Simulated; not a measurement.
# The band structure of bismuthene bilayer in an electric field

Bismuthene bilayer; a = 4.206 Å in the plane. Calculated with the PBEsol functional (a plane-wave cutoff of 420 eV and 12 × 12 × 1 k-points). The field stands at right angles to the layer. Each panel has its zero at its own valence-band top.

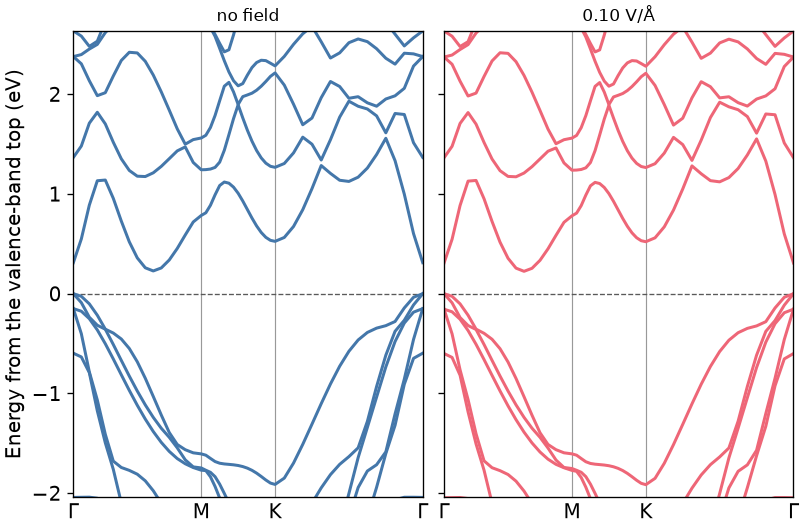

```
   field  gap on the path (eV)  smallest vertical gap (eV)  valence top                               conduction bottom
no field                  0.23                        0.31            Γ  between M and Γ (about 38 % of the way from M)
0.10 V/Å                  0.22                        0.31            Γ  between M and Γ (about 38 % of the way from M)
```

The gap on this path changes by less than 0.01 eV. Spin–orbit coupling is left out.

What the underlying runs cost (PBEsol-D3(BJ), Bi, 4 atoms, k-mesh 12×12×1, cutoff 420 eV), all on 4 threads of Arm Neoverse V1, shared host:

| run | wall time |
| --- | --- |
| SCF, bands and DOS | 24 s |
| SCF and bands (altered settings) | 18 s |
